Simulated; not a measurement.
## GaCl$_{3}$: geometry relaxation

The run: geometry relaxation of GaCl$_{3}$, SMILES [Cl][Ga]([Cl])[Cl]. Method and program: HF/3-21G, RHF.

The geometry comes from this level: PBE0-D4/def2-TZVP. Figures and captions count atoms from 1; the log counts them from 0 in places.

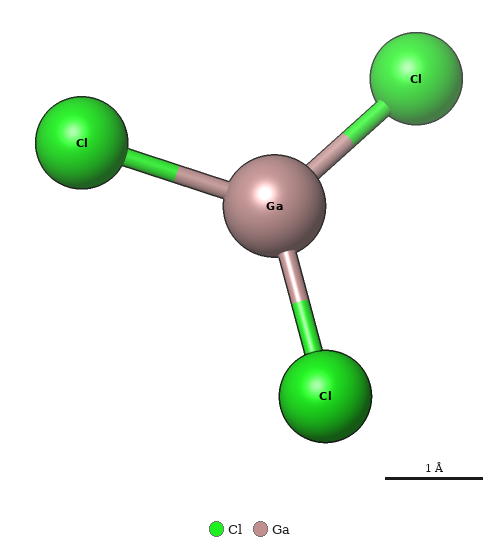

Fig. 1: The starting structure (ball-and-stick view, seen at a tilt). Sticks mark near contacts.

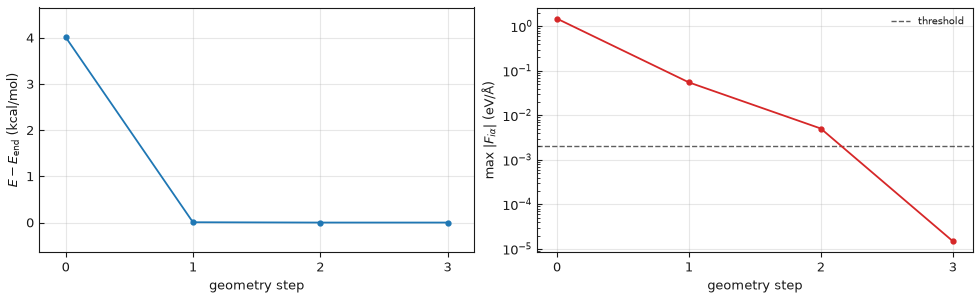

Fig. 2: Progress of the relaxation, step by step (the first geometry is step 0 here and step 1 in the log).

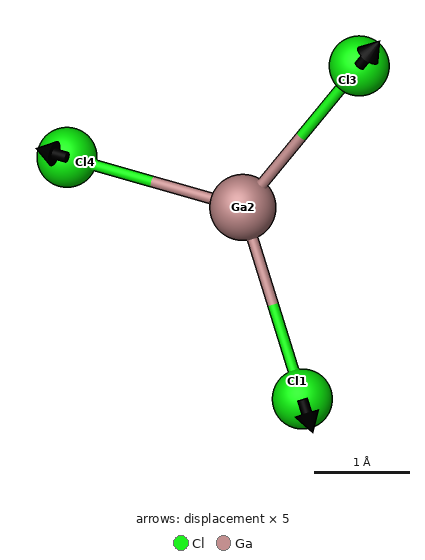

Fig. 3: The starting structure with the displacements as black arrows, magnified 5 times (ball-and-stick view, seen at a tilt). The two geometries are laid on each other by the best rigid fit. After 3 geometry steps the energy has fallen by 4.01 kcal/mol. Largest force component: 1.5 eV/Å at the start, under 0.0001 eV/Å at the end. The largest moves after the best rigid fit, 0.077 Å, are those of Cl1, Cl3 and Cl4. Ga stays in place. Among the contacts that change: Cl1–Ga2 2.112 → 2.188 Å. (Atoms are counted from 1 in the order of the input.)

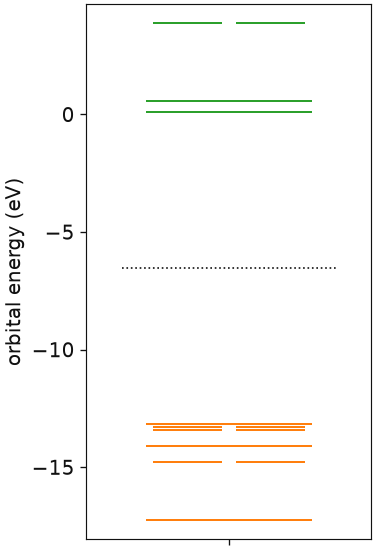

Fig. 4: Orbital energies near the frontier; the dotted line parts filled from empty levels, and levels within 0.02 eV of each other stand side by side. Highest filled −13.16 eV, lowest empty 0.12 eV, 13.28 eV apart.

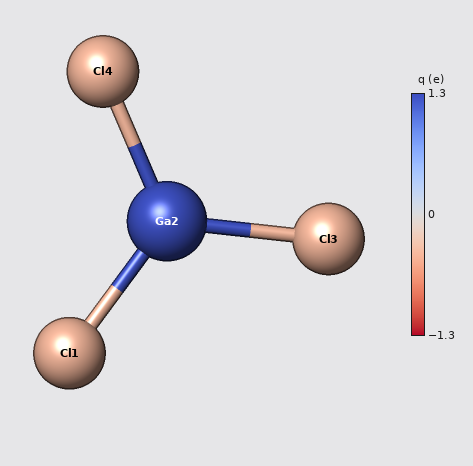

Fig. 5: Mulliken charges, as the colour of each atom (ball-and-stick view, seen on its broad side; atoms are numbered from 1 in the order of the input; Mulliken charges depend strongly on the basis). By element: Cl −0.42 and Ga +1.26 e.

The input and output of the run follow.

Input
```yaml
crystal:
  periodic: [false, false, false]
  atoms:
    - {symbol: Cl, position_ang: [0.866700, 0.371400, 1.887500]}
    - {symbol: Ga, position_ang: [0.013800, -0.015100, -0.005100]}
    - {symbol: Cl, position_ang: [-0.090300, -1.995000, -0.731600]}
    - {symbol: Cl, position_ang: [-0.734700, 1.578300, -1.171100]}
basis:
  gaussian:
    orbitals: 3-21G.json
hamiltonian:
  xc: hf
output: {orbitals: {seedname: orbitals}}
relax:
  f_tol: 0.002
```

Run as:
```bash
dft run job.yaml --threads 1 --pin off --max-ram 3480MiB --events-out events.jsonl --progress --plain --runs-dir runs
```

What the program printed
```
The last accepted step is kept in runs//last_step.txt (removed where the run ends without a failure and the disk answers)
Functional definition: HF
  name "HF"
  exchange = exact_x
  correlation = 0
696 factors; integrals over basis functions are off by at most 1.5e-4 eV
mean field evaluation 1: about -89413.7039 eV, gradient 1.8e1 eV
mean field evaluation 2: about -89413.7143 eV, gradient 1.8e1 eV
mean field evaluation 4: about -89415.0700 eV, gradient 9.2e-1 eV
mean field evaluation 8: about -89415.0745 eV, gradient 1.2e-5 eV
mean field -89415.07452047 eV, -3285.9433809128 hartree, gradient 4.6e-5 eV, S^2 0.000000; 0 other end points of the search recorded, 0 dependent functions left out
the calculation of the forces begins
reference -89415.07452047 eV, -3285.9433809128 hartree; 41, 41 occupied and 21, 21 virtual orbitals, 696 factors
relax step   1: F+E_penalty+E_count = -89415.07452047 eV  Δ(F+E_penalty+E_count) = +0.000e0 eV  max|allowed force component| = 1.486e0 eV/Å  Δτ_max = 0.0000 Å  (21 SCF iters, accepted)
these checks for a lower state are left out or cut short: starts, cluster_reference, orbital_swaps, neighbouring_geometries, increment
696 factors; integrals over basis functions are off by at most 1.8e-4 eV
mean field evaluation 16: about -89415.2482 eV, gradient 6.5e-6 eV
mean field -89415.24823731 eV, -3285.9497648892 hartree, gradient 6.5e-6 eV, S^2 0.000000; 0 other end points of the search recorded, 0 dependent functions left out
the calculation of the forces begins
reference -89415.24823731 eV, -3285.9497648892 hartree; 41, 41 occupied and 21, 21 virtual orbitals, 696 factors
relax step   2: F+E_penalty+E_count = -89415.24823731 eV  Δ(F+E_penalty+E_count) = -1.737e-1 eV  max|allowed force component| = 5.497e-2 eV/Å  Δτ_max = 0.0802 Å  (23 SCF iters, accepted)
these checks for a lower state are left out or cut short: starts, cluster_reference, orbital_swaps, neighbouring_geometries, increment
696 factors; integrals over basis functions are off by at most 1.8e-4 eV
mean field -89415.24852605 eV, -3285.9497755000 hartree, gradient 5.1e-6 eV, S^2 0.000000; 0 other end points of the search recorded, 0 dependent functions left out
the calculation of the forces begins
reference -89415.24852605 eV, -3285.9497755000 hartree; 41, 41 occupied and 21, 21 virtual orbitals, 696 factors
relax step   3: F+E_penalty+E_count = -89415.24852605 eV  Δ(F+E_penalty+E_count) = -2.887e-4 eV  max|allowed force component| = 5.058e-3 eV/Å  Δτ_max = 0.0030 Å  (25 SCF iters, accepted)
these checks for a lower state are left out or cut short: starts, cluster_reference, orbital_swaps, neighbouring_geometries, increment
696 factors; integrals over basis functions are off by at most 1.8e-4 eV
mean field -89415.24852850 eV, -3285.9497755900 hartree, gradient 1.9e-5 eV, S^2 0.000000; 0 other end points of the search recorded, 0 dependent functions left out
the calculation of the forces begins
reference -89415.24852850 eV, -3285.9497755900 hartree; 41, 41 occupied and 21, 21 virtual orbitals, 696 factors
relax step   4: F+E_penalty+E_count = -89415.24852850 eV  Δ(F+E_penalty+E_count) = -2.449e-6 eV  max|allowed force component| = 1.540e-5 eV/Å  Δτ_max = 0.0003 Å  (15 SCF iters, accepted)
696 factors; integrals over basis functions are off by at most 1.8e-4 eV
mean field evaluation 32: about -89415.1090 eV, gradient 6.8e0 eV
mean field -89415.24852850 eV, -3285.9497755900 hartree, gradient 1.9e-5 eV, S^2 0.000000; 1 other end points of the search recorded, 0 dependent functions left out
the calculation of the forces begins
reference -89415.24852850 eV, -3285.9497755900 hartree; 41, 41 occupied and 21, 21 virtual orbitals, 696 factors
Total energy: -89415.24852850 eV, -3285.9497755900 hartree
Atom 0 at     0.897718     0.385506     1.956391 Å, force     0.000004     0.000003     0.000014 eV/Å
Atom 1 at     0.013873    -0.015100    -0.005074 Å, force     0.000008    -0.000000     0.000001 eV/Å
Atom 2 at    -0.094146    -2.067002    -0.758098 Å, force    -0.000003    -0.000015    -0.000005 eV/Å
Atom 3 at    -0.761945     1.636196    -1.213519 Å, force    -0.000008     0.000013    -0.000009 eV/Å
Dipole moment:    -0.000003    -0.000000     0.000001 e Å
```

Trajectory as extended XYZ (Å, eV, eV/Å), 4 frames, from step=1 to step=4
```
4
Properties=species:S:1:pos:R:3:forces:R:3 step=1 energy=-89415.07452
Cl    0.8667    0.3714    1.8875    0.6397   0.2900   1.4197
Ga    0.0138   -0.0151   -0.0051    0.0002   0.0004   0.0003
Cl   -0.0903   -1.9950   -0.7316   -0.0783  -1.4856  -0.5453
Cl   -0.7347    1.5783   -1.1711   -0.5616   1.1951  -0.8747
4
Properties=species:S:1:pos:R:3:forces:R:3 step=2 energy=-89415.24824
Cl    0.8991    0.3861    1.9594   -0.0237  -0.0108  -0.0526
Ga    0.0139   -0.0151   -0.0051    0.0001   0.0000   0.0001
Cl   -0.0943   -2.0701   -0.7592    0.0029   0.0550   0.0202
Cl   -0.7631    1.6387   -1.2153    0.0207  -0.0442   0.0323
4
Properties=species:S:1:pos:R:3:forces:R:3 step=3 energy=-89415.24853
Cl    0.8978    0.3856    1.9567   -0.0022  -0.0010  -0.0048
Ga    0.0139   -0.0151   -0.0051    0.0000   0.0000   0.0000
Cl   -0.0942   -2.0673   -0.7582    0.0003   0.0051   0.0019
Cl   -0.7621    1.6364   -1.2137    0.0019  -0.0041   0.0030
4
Properties=species:S:1:pos:R:3:forces:R:3 step=4 energy=-89415.24853
Cl    0.8977    0.3855    1.9564    0.0000   0.0000   0.0000
Ga    0.0139   -0.0151   -0.0051    0.0000   0.0000   0.0000
Cl   -0.0941   -2.0670   -0.7581    0.0000   0.0000   0.0000
Cl   -0.7619    1.6362   -1.2135    0.0000   0.0000   0.0000
```

Key numbers

| quantity | value |
| --- | --- |
| outcome | converged |
| total energy | −3285.949776 hartree |
| basis functions | 62 |
| largest force | 0.000 eV/Å |
| SCF solution under orbital rotations | stable |
| HOMO | −13.16 eV |
| LUMO | 0.12 eV |
| dipole moment | 0.00 D |
| hardware | 1 thread of Arm Neoverse V2, 24 GiB of memory available, shared host |
| wall time | 4.8 s |
| peak memory | 0.13 GiB |
